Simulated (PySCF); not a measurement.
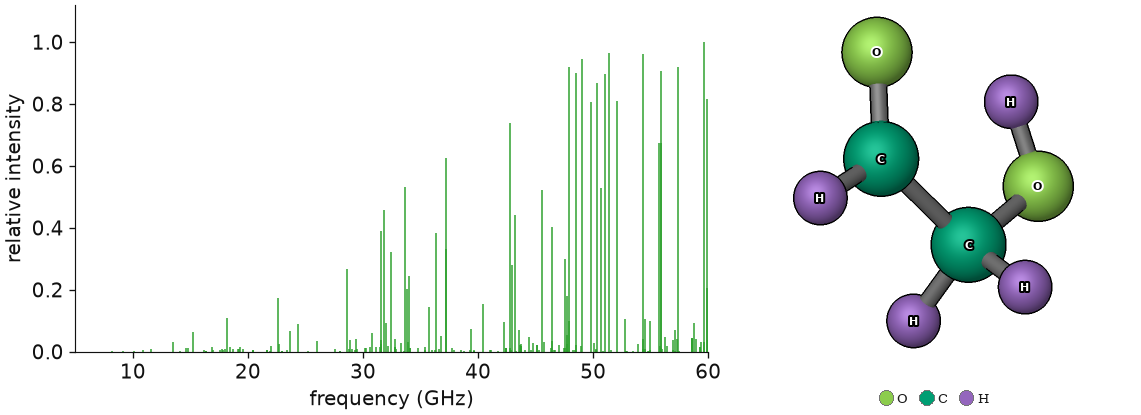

C₂H₄O₂, SMILES O=CCO. Simulated rotational absorption lines between 5 and 60 GHz at 40 K: rigid rotor with the equilibrium constants and dipole of one optimised conformer (PBE0-D3(BJ)/def2-SVP, PySCF), commonest isotopes; no centrifugal distortion, hyperfine structure, internal rotation or nuclear-spin weights; lines within 1 MHz of each other are summed.

### What are the rotational constants, and what kind of rotor is it?

Rotational constants A, B, C = 18.56, 6.709, 5.084 GHz; Ray's κ = −0.76, an asymmetric top on the prolate side.

### Assign the strongest lines, as J(Ka,Kc).

```tsv
GHz	upper	lower	type	relative intensity
59.65	11(2,9)	11(1,10)	b	1.00
51.40	8(3,5)	8(2,6)	b	0.97
54.37	7(3,4)	7(2,5)	b	0.96
49.05	9(3,6)	9(2,7)	b	0.94
57.36	6(3,3)	6(2,4)	b	0.92
47.91	10(3,7)	10(2,8)	b	0.92
```

Caveats: coarse grid, loose stop and no frequency check, small forces are noise and the end may be a saddle.

Timing: the PBE0-D3(BJ)/def2-SVP geometry optimisation behind this (8 atoms in its input) took 19 s of wall time on one thread (processor not recorded).
